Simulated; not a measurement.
# KBiO3 (model cell, started as cubic perovskite with Bi in the octahedra): following an unstable mode, part 2 of 3

Aim: this structure of KBiO3 (model cell, started as cubic perovskite with Bi in the octahedra) is to be tested for unstable modes, and one is followed downhill.

DFT PBEsol, scalar-relativistic, plane waves, PAW; PAW set soft_1.

So far, highest frequency on the path or at a solved wavevector (cm⁻¹): step 2 (the dispersion) 651. Also lowest frequency on the path (cm⁻¹): step 2 -139.

The structure was built from a prototype and need not be the compound's stable phase.

## 4. The mode frozen in, largest atomic shift 0.32 Å

The atoms are moved along the unstable eigenvector, the largest shift by 0.32 Å, with the cell fixed.

input.yaml reads:

```yaml
crystal:
  lattice:
    - [4.2031162942, 4.2031162942, 0.0]
    - [4.2031162942, 0.0, 4.2031162942]
    - [4.2031162942, 0.0, -4.2031162942]
  atoms:
    - { symbol: K, position: [0.0, 0.0, 0.0] }
    - { symbol: K, position: [0.0, 0.5, 0.5] }
    - { symbol: Bi, position: [0.5, 0.25, 0.75] }
    - { symbol: Bi, position: [0.5, 0.75, 0.25] }
    - { symbol: O, position: [0.4461651417, 0.0538348583, 0.0538348583] }
    - { symbol: O, position: [0.5538348583, 0.4461651417, 0.4461651417] }
    - { symbol: O, position: [0.0, 0.5269174291, -0.0269174291] }
    - { symbol: O, position: [0.0, -0.0269174291, 0.5269174291] }
    - { symbol: O, position: [0.5, -0.0269174291, 0.5269174291] }
    - { symbol: O, position: [0.5, 0.5269174291, -0.0269174291] }
kpoints:
  mp_grid: { grid: [8, 8, 8] }
hamiltonian:
  xc: pbesol
  pseudopotentials: { kind: paw, paw: { folder: soft_1 }, xc_functional: pbe }
scf:
  occupations: { method: methfessel_paxton, width: 0.2 }
output:
  forces: true
  stress: true
  eigenvalues: true
```

On the command line:

```bash
$ dft run input.yaml --threads 4 --pin off --max-ram 16384MiB --backend cpu --events-out ev --progress --plain --runs-dir out
```

Numbers of over 12 decimals in the logs are rounded to 6 here.

Log:

```text
[...]
Crystal: 10 atoms, lattice volume = 148.506 Å³
Basis set: ecut = 420 eV, 2891 PW (Γ), exchange–correlation on 80×80×80 points (8 copies of the dense FFT grid, shifted against one another)
Bands: 52, of which v1, the nominal top of the filled ones, is band 42 counted from 1 (41 counted from 0)
Symmetry: 8 space group operations
[...]
k-points: 95 of 512
[...]
k-point 0: bands = [... 38 lower, 6.2038, 6.2296, 6.9498, 7.0360, 7.0469, 12.2333, 12.2592, 12.2666, ... 6 higher]
  k-point 1: bands = [... 38 lower, 6.2139, 6.2410, 6.9106, 6.9813, 7.0133, 11.3652, 12.5327, 12.5337, ... 6 higher]
  k-point 2: bands = [... 38 lower, 6.2672, 6.3173, 6.7937, 6.8721, 6.9935, 10.3509, 13.1686, 13.2176, ... 6 higher]
  k-point 94: bands = [... 38 lower, 6.0466, 6.0466, 6.6136, 6.6136, 9.4030, 9.4030, 14.0443, 14.0443, ... 6 higher]
[key lines of the parts left out:]
SCF converged after 9 iterations
Free energy (F): -30882.181030 eV
Fermi energy:    7.000946 eV
P = ⅓ Tr σ = -0.7558 GPa (-7.558 kbar)
```

It took 12 s on 4 threads of Arm Neoverse V2, shared host; peak memory 0.82 GiB; 48 s of CPU time.

Numbers from this step:

| Quantity | Value |
| --- | --- |
| pressure | -0.7558 GPa |
| energy from the undistorted cell | -10.62 meV/atom |

The energy, extrapolated to zero smearing, is -10.62 meV/atom against the undistorted cell.

The run ends at a pressure of -0.76 GPa, with forces up to 0.10 eV/Å.

## 5. Energy along the mode, all amplitudes (two of the runs are shown above)

An imaginary frequency means negative curvature, so the energy should fall and then rise again as anharmonic terms take over.

This step gave:

```
depth at the lowest point sampled  : 10.62 meV/atom
largest atomic shift at that point : 0.32 Å
```

Table of energy from the parent by largest atomic shift:

```csv
largest atomic shift (Å),energy from the parent (meV/atom)
0.000,0
0.040,-0.308
0.080,-1.20
0.140,-3.37
0.220,-7.03
0.320,-10.6
0.450,-7.60
0.600,19.4
```

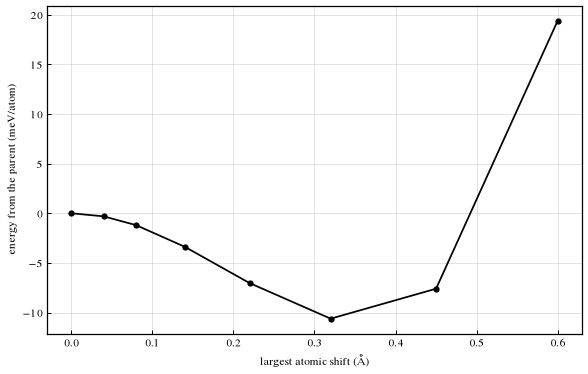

Energy from the parent against largest atomic shift.

Displacement at unit largest shift by atom:

```csv
atom,x (Å),y (Å),z (Å),size
K1,0.000,0.000,0.000,0.000
K2,0.000,0.000,0.000,0.000
Bi3,0.000,0.000,0.000,0.000
Bi4,0.000,0.000,0.000,0.000
O5,0.707,-0.707,0.000,1.000
O6,-0.707,0.707,0.000,1.000
O7,0.000,0.000,0.707,0.707
O8,0.000,0.000,-0.707,0.707
O9,0.000,0.000,-0.707,0.707
O10,0.000,0.000,0.707,0.707
```

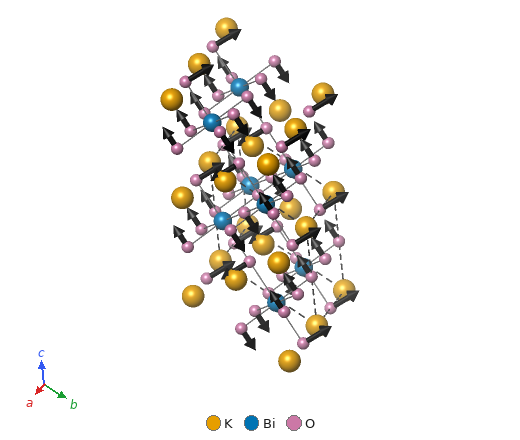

Displacement at unit largest shift as arrows, the longest 1.000 Å. 2×1×2 cells are drawn. Some periodic images of atoms are drawn too.

The lowest of the steps tried is at 0.32 Å, 10.6 meV/atom below the parent; the bottom of the well need not coincide with a step.

## 6. Relaxing from the distorted cell

Starting from the lowest point found, all atoms and the cell are let go, so that strain and other modes of the same symmetry can join in.

input.yaml: that of step 4 with these lines changed.

```diff
@@ -27 +27,6 @@
   eigenvalues: true
+relax:
+  adjacent_minimum: "off"
+  f_tol: 0.002
+  max_steps: 120
+  cell: { stress_tol: 0.03 }
```

Log:

```text
[...]
Crystal: 10 atoms, lattice volume = 148.506 Å³
Basis set: ecut = 420 eV, 2891 PW (Γ), exchange–correlation on 80×80×80 points (8 copies of the dense FFT grid, shifted against one another)
Bands: 52, of which v1, the nominal top of the filled ones, is band 42 counted from 1 (41 counted from 0)
Symmetry: 8 space group operations
[...]
k-points: 95 of 512
[...]
SCF iter   1: F=—  HF=-30884.761771 eV  |F-HF|=—  |Δ(HF+E_count)|=         —  Δρ=6.22e-2  dr2=6.02e0  ethr=3.10e-3  ⟨swp⟩=9.1  Hψ=23249  notcnv=0  defer=40
[...]
SCF iter   9: F=-30882.181030 eV  HF=-30882.181030 eV  |F-HF|=1.91e-8  |Δ(HF+E_count)|=   1.22e-6  S|Δr|=    0.00e0  Δρ=6.33e-6  dr2=9.38e-8  ethr=1.19e-10  ⟨swp⟩=14.2  Hψ=29766  notcnv=0
SCF 1 converged in 9 iterations: F = -30882.181030 eV  dr2 = 9.38e-8
[...]
relax step   1: F+E_penalty+E_count = -30882.18102963 eV  Δ(F+E_penalty+E_count) = +0.000e0 eV  max|allowed force component| = 1.007e-1 eV/Å  Δτ_max = 0.0000 Å  P = -0.756 GPa  Ω = 148.506 Å³  (9 SCF iters, dr2 threshold 1.00e-7 eV, accepted)
Crystal: 10 atoms, lattice volume = 146.844 Å³
Basis set: ecut = 420 eV, 2811 PW (Γ), exchange–correlation on 80×80×80 points (8 copies of the dense FFT grid, shifted against one another)
[...]
SCF iter   5: F=-30882.201427 eV  HF=-30882.201427 eV  |F-HF|=4.87e-8  |Δ(HF+E_count)|=   7.04e-7  S|Δr|=    0.00e0  Δρ=1.54e-5  dr2=2.21e-7  ethr=1.19e-9  ⟨swp⟩=9.4  Hψ=22958  notcnv=0
SCF 2 converged in 5 iterations: F = -30882.201427 eV  dr2 = 2.21e-7
[...]
relax step   2: F+E_penalty+E_count = -30882.20142695 eV  Δ(F+E_penalty+E_count) = -2.040e-2 eV  max|allowed force component| = 5.261e-2 eV/Å  Δτ_max = 0.0318 Å  P = +0.198 GPa  Ω = 146.844 Å³  energy of the carried Pulay correction = +3.206e-3 eV  (5 SCF iters, dr2 threshold 1.00e-6 eV, accepted)
Crystal: 10 atoms, lattice volume = 146.697 Å³
Basis set: ecut = 420 eV, 2809 PW (Γ), exchange–correlation on 80×80×80 points (8 copies of the dense FFT grid, shifted against one another)
[...]
SCF iter   5: F=-30882.207262 eV  HF=-30882.207262 eV  |F-HF|=2.04e-8  |Δ(HF+E_count)|=   1.54e-7  S|Δr|=    0.00e0  Δρ=7.89e-6  dr2=3.73e-8  ethr=1.19e-9  ⟨swp⟩=8.3  Hψ=21208  notcnv=0
SCF 3 converged in 5 iterations: F = -30882.207262 eV  dr2 = 3.73e-8
relax step   3: F+E_penalty+E_count = -30882.20726228 eV  Δ(F+E_penalty+E_count) = -5.835e-3 eV  max|allowed force component| = 5.290e-2 eV/Å  Δτ_max = 0.0200 Å  P = +0.210 GPa  Ω = 146.697 Å³  energy of the carried Pulay correction = +3.490e-3 eV  (5 SCF iters, dr2 threshold 1.00e-6 eV, accepted)
[...]
relax step   4: F+E_penalty+E_count = -30882.20950322 eV  Δ(F+E_penalty+E_count) = -2.241e-3 eV  max|allowed force component| = 2.340e-3 eV/Å  Δτ_max = 0.0287 Å  P = -0.085 GPa  Ω = 146.886 Å³  energy of the carried Pulay correction = +3.125e-3 eV  (6 SCF iters, dr2 threshold 2.01e-7 eV, accepted)
[...]
relax step   5: F+E_penalty+E_count = -30882.20978402 eV  Δ(F+E_penalty+E_count) = -2.808e-4 eV  max|allowed force component| = 4.247e-4 eV/Å  Δτ_max = 0.0011 Å  P = -0.004 GPa  Ω = 146.769 Å³  energy of the carried Pulay correction = +3.352e-3 eV  (4 SCF iters, dr2 threshold 4.26e-8 eV, accepted)
[...]
relax step   6: F+E_penalty+E_count = -30882.20661900 eV  Δ(F+E_penalty+E_count) = +3.165e-3 eV  max|allowed force component| = 4.297e-4 eV/Å  Δτ_max = 0.0000 Å  P = -0.045 GPa  Ω = 146.769 Å³  stress off target by 6.95e-2 GPa  SCF on the basis re-selected at this cell (its energy is not comparable with the rows above)  (6 SCF iters)
[...]
relax step   7: F+E_penalty+E_count = -30882.20677475 eV  Δ(F+E_penalty+E_count) = -1.558e-4 eV  max|allowed force component| = 2.545e-4 eV/Å  Δτ_max = 0.0009 Å  P = -0.000 GPa  Ω = 146.697 Å³  energy of the carried Pulay correction = +1.405e-4 eV  (4 SCF iters, dr2 threshold 1.21e-8 eV, accepted)
[...]
SCF iter   4: F=-30882.206628 eV  HF=-30882.206628 eV  |F-HF|=2.18e-11  |Δ(HF+E_count)|=  1.82e-11  S|Δr|=    0.00e0  Δρ=1.04e-7  dr2=1.12e-11  ethr=1.00e-12  ⟨swp⟩=8.9  Hψ=21060  notcnv=0
SCF 8 converged in 4 iterations: F = -30882.206628 eV  dr2 = 1.12e-11
relax step   8: F+E_penalty+E_count = -30882.20662848 eV  Δ(F+E_penalty+E_count) = +1.463e-4 eV  max|allowed force component| = 2.807e-4 eV/Å  Δτ_max = 0.0000 Å  P = -0.001 GPa  Ω = 146.697 Å³  stress off target by 3.17e-3 GPa  SCF on the basis re-selected at this cell (its energy is not comparable with the rows above)  (4 SCF iters)
[...]
SCF converged after 4 iterations
[...]
Free energy (F): -30882.206628 eV
[...]
Internal energy: -30882.217917 eV  (E = F + TS)
E sigma→0 (E₀):  -30882.209451 eV
Entropy (-TS):   0.011288 eV (1.129 meV/atom)
Fermi energy:    7.168194 eV
[...]
--- Forces (eV/Å), atoms counted from 1 ---
  atom   1  K      0.00028071    -0.00028071    -0.00000000
  atom   2  K     -0.00028071     0.00028071     0.00000000
  atom   3  Bi    -0.00000000    -0.00000000    -0.00000000
  atom   4  Bi     0.00000000    -0.00000000    -0.00000000
  atom   5  O      0.00008335    -0.00008335     0.00000000
  atom   6  O     -0.00008335     0.00008335    -0.00000000
  atom   7  O      0.00000000     0.00000000    -0.00023750
  atom   8  O      0.00000000     0.00000000     0.00023750
  atom   9  O     -0.00000000     0.00000000     0.00023750
  atom  10  O      0.00000000     0.00000000    -0.00023750
  max |Σ_I F_I| component: 1.73e-18 eV/Å
--- Stress (GPa, compression-positive) ---
       -0.000354      -0.001057      -0.000000
       -0.001057      -0.000354       0.000000
       -0.000000       0.000000      -0.003174
  P = ⅓ Tr σ = -0.0013 GPa (-0.013 kbar)
--- Band table (eV; the first three rows and the last of 95) ---
  k-point 0: bands = [... 38 lower, 6.3476, 6.4521, 7.0254, 7.1761, 7.2100, 12.3358, 12.3402, 12.5289, ... 6 higher]
  k-point 1: bands = [... 38 lower, 6.3495, 6.4690, 6.9977, 7.1304, 7.2002, 11.5341, 12.5901, 12.7827, ... 6 higher]
  k-point 2: bands = [... 38 lower, 6.4194, 6.5256, 6.9149, 7.0238, 7.2292, 10.5167, 13.2519, 13.3728, ... 6 higher]
  k-point 94: bands = [... 38 lower, 6.2098, 6.2098, 6.7428, 6.7428, 9.5461, 9.5461, 14.1322, 14.1322, ... 6 higher]
--- Relaxed structure (6 steps of the walk, 6 accepted, 2 SCFs on fresh bases) ---
  F+E_penalty+E_count = -30882.20662848 eV   max|allowed force component| = 2.807e-4 eV/Å   (the final SCF, on the basis selected at the relaxed cell)
  cell:  # Å, volume = 146.6966 Å³
    - [4.169305, 4.169305, 0.0]
    - [4.195873, -0.026568, 4.166419]
    - [4.195873, -0.026568, -4.166419]
  atoms:
    - { symbol: K, position: [0.00365092, -0.00365092, -0.00365092] }
    - { symbol: K, position: [-0.00365092, 0.503651, 0.503651] }
    - { symbol: Bi, position: [0.500000, 0.250000, 0.750000] }
    - { symbol: Bi, position: [0.500000, 0.750000, 0.250000] }
    - { symbol: O, position: [0.437766, 0.062234, 0.062234] }
    - { symbol: O, position: [0.562234, 0.437766, 0.437766] }
    - { symbol: O, position: [4.336808689942018e-19, 0.535056, -0.035056] }
    - { symbol: O, position: [4.336808689942018e-19, -0.035056, 0.535056] }
    - { symbol: O, position: [0.500000, -0.035056, 0.535056] }
    - { symbol: O, position: [0.500000, 0.535056, -0.035056] }
```

Elapsed: 82 s, on 4 threads; peak memory 0.85 GiB.

Relaxation path:

```csv
step,energy less that of the first step (eV),largest force component (eV/Å),pressure (GPa),volume (Å³)
1,0.0000,0.1007,-0.76,148.51
2,-0.0204,0.0526,0.20,146.84
3,-0.0262,0.0529,0.21,146.70
4,-0.0285,0.0023,-0.08,146.89
5,-0.0288,0.0004,0.00,146.77
6*,-0.0256,0.0004,-0.05,146.77
7,-0.0257,0.0003,0.00,146.70
8*,-0.0256,0.0003,0.00,146.70
```

Relaxation steps marked * repeat the geometry before them on a plane-wave basis chosen anew for their cell, so energy and pressure can jump there.

Forces are held to the 8 operations that the run works with; a distortion that breaks them can't arise in this run.

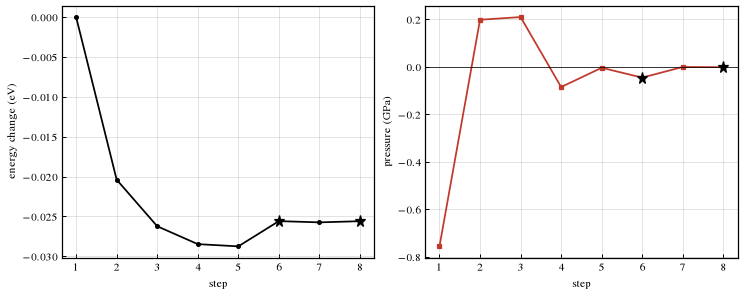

Energy and pressure along the relaxation. Stars mark steps on a basis chosen anew.

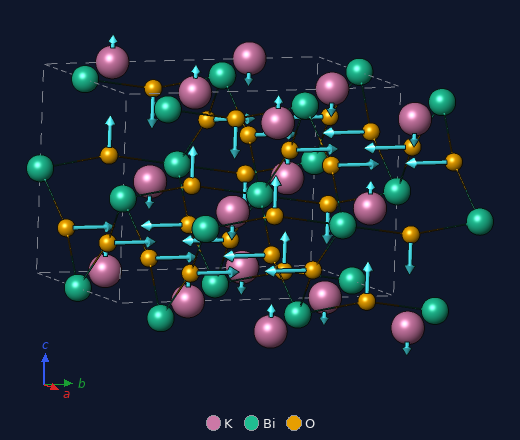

Displacements in the relaxation, exaggerated, measured against the changing cell; the longest in the cell stands for 0.07 Å. 2×1×1 conventional cells are drawn. Some periodic images of atoms are drawn too.

```csv
"conventional cell, symmetrised",before,after,change
a (Å),5.944,5.896,-0.8 %
b (Å),8.406,8.333,-0.9 %
c (Å),5.944,5.971,+0.5 %
volume (Å³/atom),14.85,14.67,-1.2 %
```

The atoms that moved most (Å, as changes of fractional coordinates times the final cell):

```csv
atom,dx,dy,dz,length
O10,0.000,0.000,0.068,0.068
O7,0.000,0.000,0.068,0.068
O9,0.000,0.000,-0.068,0.068
O8,0.000,0.000,-0.068,0.068
O6,-0.035,0.035,0.000,0.050
O5,0.035,-0.035,0.000,0.050
K2,0.015,-0.015,0.000,0.022
K1,-0.015,0.015,0.000,0.022
```

Numbers from this step:

| Item | Value |
| --- | --- |
| pressure | -0.001294 GPa |
| volume per atom | 14.67 Å³ |

The distorted start has space group Imma; the relaxation ends in Imma.

## 7. The new phase in its own primitive cell

The relaxed structure is symmetrised, reduced to its primitive cell and relaxed tightly, as its phonons need.

input.yaml, the sections that differ from step 6:

```yaml
crystal:
  lattice:
    - [-2.9481436464, 4.1664193856, 2.9857162122]
    - [2.9481436464, -4.1664193856, 2.9857162122]
    - [2.9481436464, 4.1664193856, -2.9857162122]
  atoms:
    - { symbol: K, position: [0.7463490832, 0.9963490832, 0.75] }
    - { symbol: K, position: [0.2536509168, 0.0036509168, 0.25] }
    - { symbol: Bi, position: [0.0, 0.5, 0.5] }
    - { symbol: Bi, position: [0.5, 0.5, 0.0] }
    - { symbol: O, position: [0.812234032, 0.562234032, 0.25] }
    - { symbol: O, position: [0.187765968, 0.437765968, 0.75] }
    - { symbol: O, position: [0.285055891, 0.5, 0.285055891] }
    - { symbol: O, position: [0.714944109, 0.5, 0.714944109] }
    - { symbol: O, position: [0.714944109, 0.0, 0.214944109] }
    - { symbol: O, position: [0.285055891, 0.0, 0.785055891] }
relax:
  adjacent_minimum: "off"
  f_tol: 0.001
  max_steps: 60
  cell: { stress_tol: 0.01 }
# kpoints, hamiltonian, scf, output: as in step 6
```

Log:

```text
[...]
Crystal: 10 atoms, lattice volume = 146.697 Å³
Basis set: ecut = 420 eV, 2809 PW (Γ), exchange–correlation on 80×80×80 points (8 copies of the dense FFT grid, shifted against one another)
Bands: 52, of which v1, the nominal top of the filled ones, is band 42 counted from 1 (41 counted from 0)
Symmetry: 8 space group operations
[...]
k-points: 95 of 512
[...]
- { symbol: Bi, position: [0.0, 0.500000, 0.500000] }
    - { symbol: Bi, position: [0.500000, 0.500000, 0.0] }
    - { symbol: O, position: [0.812234, 0.562234, 0.250000] }
    - { symbol: O, position: [0.187766, 0.437766, 0.750000] }
    - { symbol: O, position: [0.285056, 0.500000, 0.285056] }
    - { symbol: O, position: [0.714944, 0.500000, 0.714944] }
    - { symbol: O, position: [0.714944, -2.7755575615628914e-17, 0.214944] }
    - { symbol: O, position: [0.285056, 2.7755575615628914e-17, 0.785056] }
[key lines of the parts left out:]
SCF converged after 6 iterations
Free energy (F): -30882.206628 eV
Fermi energy:    7.168195 eV
P = ⅓ Tr σ = -0.0013 GPa (-0.013 kbar)
```

Elapsed: 25 s, on 4 threads; peak memory 0.84 GiB.

Little changed from the start: no atom moved by 0.005 Å and no cell edge by 0.1 %.

This step gave:

```yaml
pressure: -0.001291 GPa
```

The largest force component left is 0.40 meV/Å and the pressure is -0.001 GPa, within the tolerances set. The cell now holds 14.67 Å³/atom.

[end of part 2 of 3]

[Logs are printed without paths, hosts, clocks, repeated set-up lines and the standing remarks that a program may print on its own settings, such as how far it seeks lower states.]

[Hosts, paths, dates, database ids (printed as entryN), source tags and the programs' standing remarks are cut or masked in the printed files.]
